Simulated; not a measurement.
Frequency calculation, with input and output: C$_{5}$H$_{8}$OS

The run: frequency calculation of C$_{5}$H$_{8}$OS, SMILES O=C1CCSCC1. Method and program: B3LYP/6-31G*, RKS.

The geometry was optimised with B3LYP/6-31G*. Figures and captions count atoms from 1; the log counts them from 0 in places.

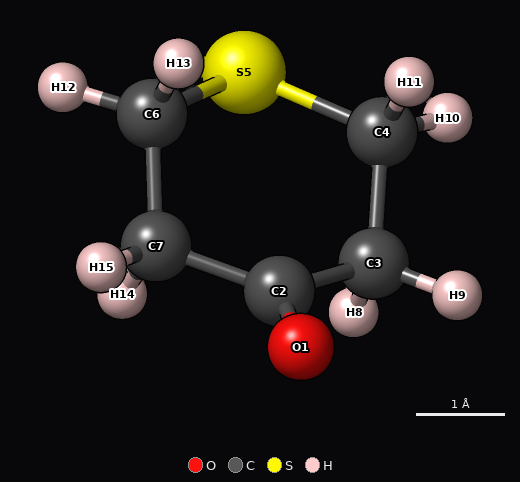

**Figure 1.** The input geometry (ball-and-stick view, seen at a tilt; atoms are numbered from 1 in the order of the input). Bond lengths as drawn: C–C 1.53 to 1.54 Å, C–H 1.09 to 1.10 Å, C–O 1.22 Å and C–S 1.83 Å.

### Input
```yaml
basis:
  gaussian:
    orbitals: "6-31G*"
crystal:
  periodic: [false, false, false]
  atoms:
    - symbol: O
      position_ang: [-0.036387, -1.776217, -1.672465]
    - symbol: C
      position_ang: [0.004032, -1.085452, -0.672457]
    - symbol: C
      position_ang: [-1.263141, -0.704080, 0.087214]
    - symbol: C
      position_ang: [-1.396099, 0.810633, 0.325944]
    - symbol: S
      position_ang: [0.018671, 1.510994, 1.259268]
    - symbol: C
      position_ang: [1.341219, 0.948222, 0.120266]
    - symbol: C
      position_ang: [1.325868, -0.573946, -0.107321]
    - symbol: H
      position_ang: [-1.247499, -1.214610, 1.059793]
    - symbol: H
      position_ang: [-2.118922, -1.079124, -0.484220]
    - symbol: H
      position_ang: [-2.289732, 1.026112, 0.919001]
    - symbol: H
      position_ang: [-1.498018, 1.342795, -0.627015]
    - symbol: H
      position_ang: [2.287279, 1.256171, 0.575091]
    - symbol: H
      position_ang: [1.246375, 1.480739, -0.833225]
    - symbol: H
      position_ang: [1.506358, -1.076189, 0.852871]
    - symbol: H
      position_ang: [2.119996, -0.866058, -0.802727]
hamiltonian:
  xc: {name: B3LYP}
phonons:
  temperatures:
    t_min: 298.15
    t_max: 298.15
    t_step: 1
```

Command:
```bash
dft run input.yaml --threads 4 --pin off --max-ram 12180MiB --events-out events.jsonl --progress --plain --runs-dir runs
```

### The program's output
```
Functional definition: B3LYP
  name "B3LYP"
  parameter a0 = 0.2
  parameter ax = 0.72
  parameter ac = 0.81
  exchange = (1 - a0 - ax)*slater_x + ax*b88_x + a0*exact_x
  correlation = (1 - ac)*vwn_rpa_c + ac*lyp_c
1413 factors; integrals over basis functions are off by at most 3.6e-4 eV
mean field evaluation 1: about -18189.9388 eV, gradient 6.1e1 eV
mean field evaluation 2: about -18182.8992 eV, gradient 8.6e1 eV
mean field evaluation 4: about -18197.8494 eV, gradient 5.7e0 eV
mean field evaluation 8: about -18197.9392 eV, gradient 6.2e-2 eV
mean field evaluation 16: about -18197.9392 eV, gradient 6.6e-5 eV
mean field -18197.93922814 eV, -668.7619316279 hartree, gradient 6.6e-5 eV, S^2 0.000000; 0 other end points of the search recorded, 0 dependent functions left out
the calculation of the forces begins
reference -18197.93944036 eV, -668.7619394268 hartree; 31, 31 occupied and 94, 94 virtual orbitals, 1413 factors
these checks for a lower state are left out or cut short: stability, starts, cluster_reference, orbital_swaps, neighbouring_geometries, increment
1413 factors; integrals over basis functions are off by at most 3.6e-4 eV
mean field -18197.93905181 eV, -668.7619251477 hartree, gradient 2.4e-6 eV, S^2 0.000000; 0 other end points of the search recorded, 0 dependent functions left out
[... from here on the field's lines of each further geometry are left out, up to the last ...]
the calculation of the forces begins
reference -18197.93935858 eV, -668.7619364215 hartree; 31, 31 occupied and 94, 94 virtual orbitals, 1413 factors
these checks for a lower state are left out or cut short: stability, starts, cluster_reference, orbital_swaps, neighbouring_geometries, increment
1413 factors; integrals over basis functions are off by at most 3.6e-4 eV
mean field -18197.93914904 eV, -668.7619287209 hartree, gradient 1.0e-6 eV, S^2 0.000000; 0 other end points of the search recorded, 0 dependent functions left out
the calculation of the forces begins
reference -18197.93936128 eV, -668.7619365208 hartree; 31, 31 occupied and 94, 94 virtual orbitals, 1413 factors
Total energy: -18197.93944036 eV, -668.7619394268 hartree
Atom 0 at    -0.036387    -1.776217    -1.672465 Å, force     0.000055    -0.000286     0.000541 eV/Å
Atom 1 at     0.004032    -1.085452    -0.672457 Å, force     0.000028     0.000277     0.000552 eV/Å
Atom 2 at    -1.263141    -0.704080     0.087214 Å, force     0.000354     0.000122    -0.001306 eV/Å
Atom 3 at    -1.396099     0.810633     0.325944 Å, force    -0.001102     0.000746     0.000157 eV/Å
Atom 4 at     0.018671     1.510994     1.259268 Å, force    -0.000003    -0.000292    -0.000229 eV/Å
Atom 5 at     1.341219     0.948222     0.120266 Å, force     0.001033     0.000854    -0.000003 eV/Å
Atom 6 at     1.325868    -0.573946    -0.107321 Å, force    -0.000555     0.000077    -0.001237 eV/Å
Atom 7 at    -1.247499    -1.214610     1.059793 Å, force     0.000605    -0.000611     0.000351 eV/Å
Atom 8 at    -2.118922    -1.079124    -0.484220 Å, force     0.000117     0.000161    -0.000004 eV/Å
Atom 9 at    -2.289732     1.026112     0.919001 Å, force     0.000035     0.000105     0.000771 eV/Å
Atom 10 at    -1.498018     1.342795    -0.627015 Å, force     0.000054    -0.000368    -0.000409 eV/Å
Atom 11 at     2.287279     1.256171     0.575091 Å, force     0.000070     0.000106     0.000769 eV/Å
Atom 12 at     1.246375     1.480739    -0.833225 Å, force    -0.000077    -0.000375    -0.000400 eV/Å
Atom 13 at     1.506358    -1.076189     0.852871 Å, force    -0.000482    -0.000665     0.000433 eV/Å
Atom 14 at     2.119996    -0.866058    -0.802727 Å, force    -0.000132     0.000149     0.000015 eV/Å
Dipole moment:     0.006120     0.156356     0.186049 e Å
Vibrations: 79.16 189.26 245.36 330.88 383.90 451.68 494.07 652.41 670.23 693.09 755.57 778.80 923.16 957.33 983.28 997.40 1058.08 1117.24 1149.47 1213.38 1250.21 1272.15 1315.48 1343.66 1356.95 1362.19 1482.78 1493.08 1500.05 1508.86 1815.94 3044.02 3048.57 3061.56 3064.15 3109.45 3110.61 3122.56 3123.60 cm⁻¹, zero-point energy 3.379165 eV
```

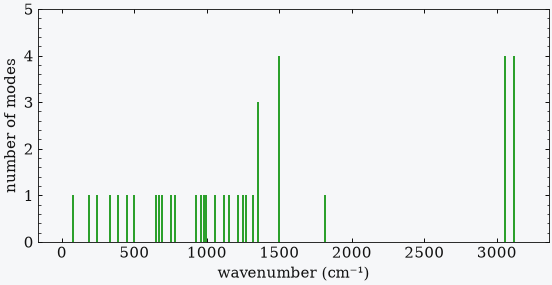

**Figure 2.** Harmonic vibrational wavenumbers from the force constants; neighbouring modes closer than 14 cm⁻¹ are counted in one stick. 39 modes from 79 to 3124 cm⁻¹, none imaginary.

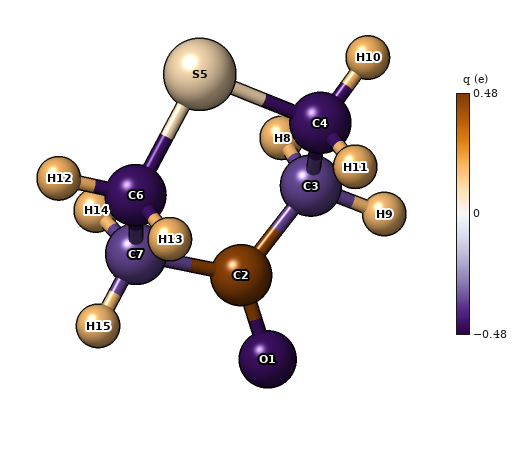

**Figure 3.** Mulliken charges, as the colour of each atom (ball-and-stick view, seen at a tilt; atoms are numbered from 1 in the order of the input). By element: O −0.44, C −0.43 to +0.45, S +0.10 and H +0.17 to +0.19 e.

### Key numbers

| quantity | value |
| --- | --- |
| outcome | converged |
| total energy | −668.761939 hartree |
| basis functions | 125 |
| largest force | 0.001 eV/Å |
| zero-point energy | 0.124182 hartree |
| dipole moment | 1.17 D |
| wavenumbers, lowest and highest | 79 and 3124 cm⁻¹ |
| hardware | 4 threads of Intel Xeon @ 2.50GHz (Skylake/Cascade Lake), 256 GiB of memory available, shared host |
| wall time | 3 min (CPU time 11 min) |
| peak memory | 0.35 GiB |
